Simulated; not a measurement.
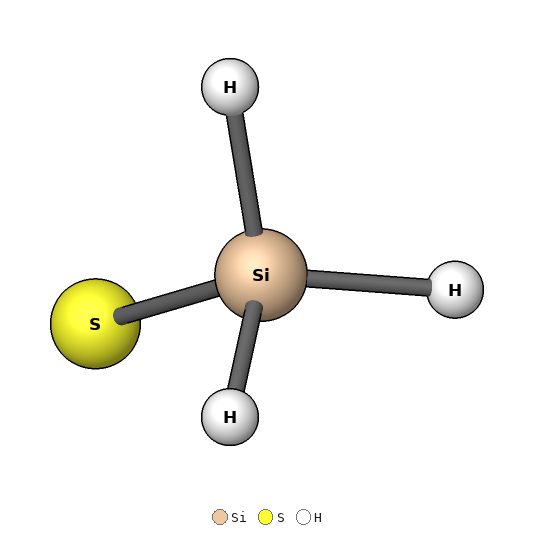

The species is neutral and a spin doublet. Sticks follow a distance rule. Harmonic vibrations computed with UKS PBE0-D4/def2-TZVP at a stationary point of the same level.

### How many imaginary frequencies does it have?

A minimum: no imaginary frequency, and the lowest mode lies at 449 cm⁻¹.

### List the wavenumbers.

9 modes: 449, 484, 553, 896, 901, 961, 2204, 2229, 2231 cm⁻¹.

Run time: the PBE0-D4/def2-TZVP vibrational analysis behind this (5 atoms in its input) took 81 s on 2 threads of AMD EPYC 7R13. The host was shared, so the time is rough. The program was a development build.
